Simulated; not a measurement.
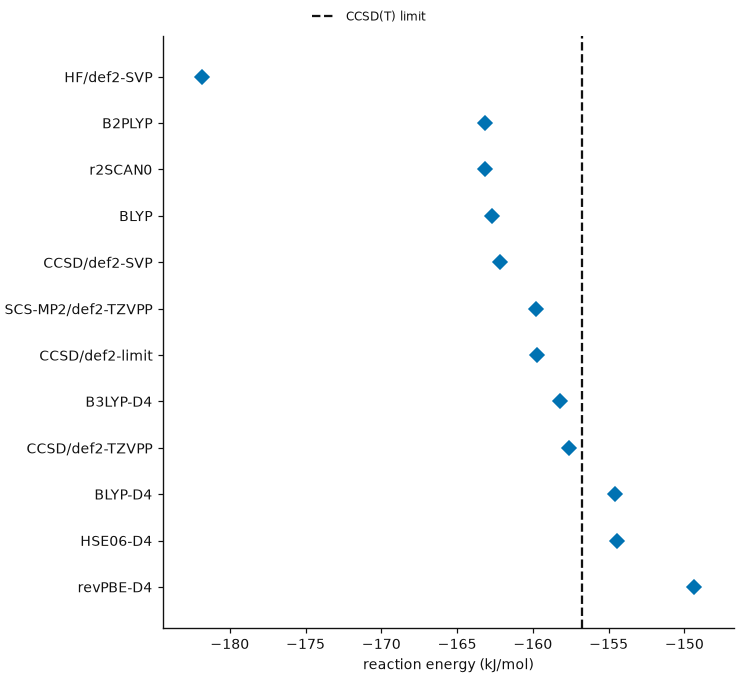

Electronic reaction energy of CH₈AlNSi ([NH2][AlH][CH2][SiH3]) + HCl (Cl) → AlNH₃Cl ([NH2][AlH][Cl]) + CH₆Si (C[SiH3]) (SMILES in brackets) at several levels (functionals in def2-TZVPP unless a basis is named), isolated molecules at PBE0-D4 triple-zeta geometries, minima by their frequencies, no zero-point or thermal terms. The line is frozen-core CCSD(T) at the basis limit (MP2 extrapolated from triple and quadruple zeta, plus CCSD(T) less MP2 in a smaller set). B2PLYP holds a correlation term that converges slowly with the basis, so part of the distance to the limit is basis error. No dispersion term is added to B2PLYP, r2SCAN0 and BLYP. The distance of HF/def2-SVP, CCSD/def2-SVP, SCS-MP2/def2-TZVPP and CCSD/def2-TZVPP to the limit includes basis error.

> What do zero-point energy and temperature add?

Zero-point change 11.4 kJ/mol; at 298.15 K and 1 bar the CCSD(T) limit plus thermal terms gives an enthalpy of reaction of −148.4 and a free energy of −148.4 kJ/mol (harmonic PBE0-D4 modes, ideal gas).

> Give the values.

| level | kJ/mol | less CCSD(T) limit |
| --- | --- | --- |
| HF/def2-SVP | −181.8 | −25.1 |
| B2PLYP | −163.2 | −6.4 |
| r2SCAN0 | −163.1 | −6.4 |
| BLYP | −162.7 | −5.9 |
| CCSD/def2-SVP | −162.2 | −5.4 |
| SCS-MP2/def2-TZVPP | −159.8 | −3.0 |
| CCSD/def2-limit | −159.8 | −3.0 |
| B3LYP-D4 | −158.2 | −1.4 |
| CCSD/def2-TZVPP | −157.6 | −0.9 |
| BLYP-D4 | −154.6 | 2.1 |
| HSE06-D4 | −154.5 | 2.3 |
| revPBE-D4 | −149.3 | 7.4 |
| CCSD(T) limit | −156.7 | 0.0 |

Caveats: one conformer of each flexible molecule.
